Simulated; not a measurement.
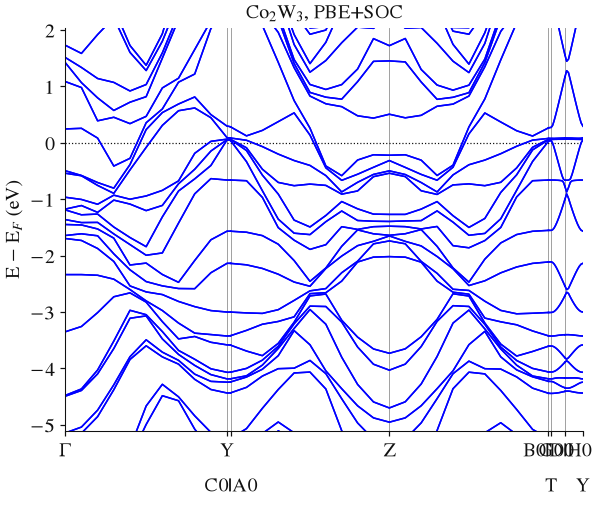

Band structure of Co$_{2}$W$_{3}$, space group Fmmm, 5 atoms in the cell. DFT PBE, spin-orbit coupling, plane waves, PAW, 14×14×14 k mesh, 420 eV cutoff. Energies are counted from the Fermi level.

A metal: bands cross the Fermi level along this path. At Y the nearest levels lie 0.66 eV below and 0.05 eV above the Fermi level.

The structure is an invented one, so it need not be a known or stable phase.

Run time: the PBE single point with spin-orbit coupling behind this took 6.4 min of wall time on 4 threads of Arm Neoverse V1. Shared host; development build.
